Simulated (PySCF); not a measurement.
```xyz
8
charge 0, multiplicity 1
C    -0.7716    1.7584    0.6675
C     0.1925    0.6934    0.3631
C     1.0720   -0.1078    0.1176
C     2.1011   -0.8917    0.1145
N     2.9530   -1.6361   -0.0191
H    -1.4951    1.1323    1.1768
H    -0.4740    2.4321    1.3646
H    -1.1859    2.2608   -0.2516
```

Geometry: a frame of a GFN2-xTB molecular-dynamics simulation, not a minimum.

What structure does this define?

Formula C₄H₃N. Its SMILES string is `CC#CC#N`. It has no ring. Among its groups: nitrile, alkyne. Coordination, clear cases only: 1 C tetrahedral; 2 C linear.

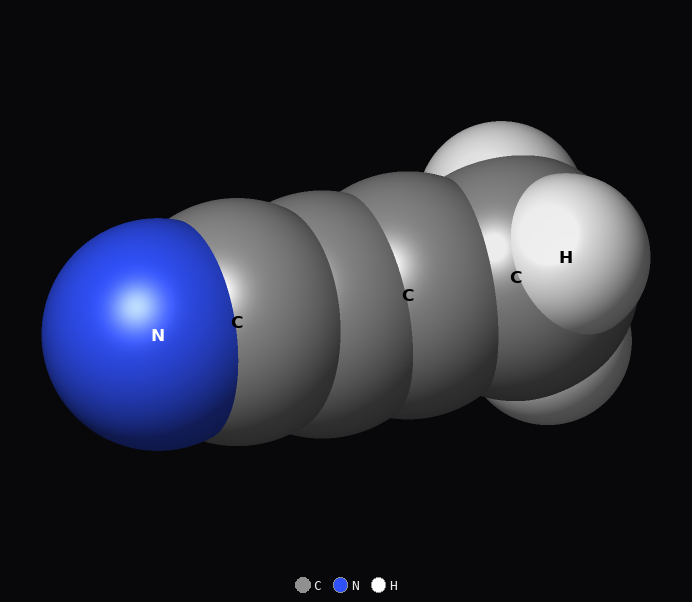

The PBE0/pcSseg-1 NMR shielding run behind this (8 atoms in its input) took 11 s of wall time on one thread (processor not recorded).
